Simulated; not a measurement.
C2H6InO (charge −1): single-point calculation

- system: C2H6InO, charge −1
- method: RKS B3LYP5/x2c-TZVPPall

The geometry comes from this level: PBE0-D4/def2-TZVP.

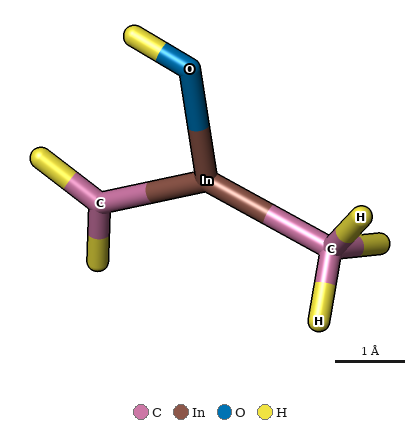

*The input geometry (stick view, seen at an oblique angle). Sticks mark near contacts.*

Bond lengths as drawn: C–H 1.09 Å, C–In 2.11 to 2.13 Å, H–O 0.96 Å and In–O 2.00 Å.

## Input file
```yaml
crystal:
  periodic: [false, false, false]
  atoms:
    - {symbol: C, position_ang: [-1.568389, 1.308581, -0.676421]}
    - {symbol: In, position_ang: [0.102241, 0.107166, -0.195422]}
    - {symbol: C, position_ang: [0.542093, -1.317805, 1.328524]}
    - {symbol: O, position_ang: [1.647064, 0.341110, -1.447602]}
    - {symbol: H, position_ang: [-1.576051, 1.984258, -1.527965]}
    - {symbol: H, position_ang: [-2.492418, 1.311361, -0.104310]}
    - {symbol: H, position_ang: [-0.074478, -2.208685, 1.200645]}
    - {symbol: H, position_ang: [1.592629, -1.597170, 1.256472]}
    - {symbol: H, position_ang: [0.342926, -0.901907, 2.316707]}
    - {symbol: H, position_ang: [1.484394, 0.973090, -2.150650]}
basis:
  gaussian: {orbitals: x2c-TZVPPall}
total_charge: -1
hamiltonian: {xc: {name: B3LYP5}}
scf: {max_iter: 3}
output: {forces: true}
```

Run on 4 threads of Arm Neoverse V1, 23 GiB of memory available, shared host.

Launched with:
```bash
dft run in.yaml --threads 4 --pin off --events-out ev --progress --plain --max-ram 10444MiB
```

## Output
```
Error: invalid value for `basis.gaussian`: such a run doesn't read scf.max_iter; remove what it names
```

## What the run reported

| quantity | value |
| --- | --- |
| outcome | refused by the program |

## Diagnosis

The input was spoiled on purpose: key. The program refused the input: “invalid value for `basis.gaussian`: such a run doesn't read scf.max_iter; remove what it names”

The run behind this (10 atoms in its input) lasted 0.05 s of wall time on 4 threads of Arm Neoverse V1. The machine was shared, so the time is rough. The program was a development build.
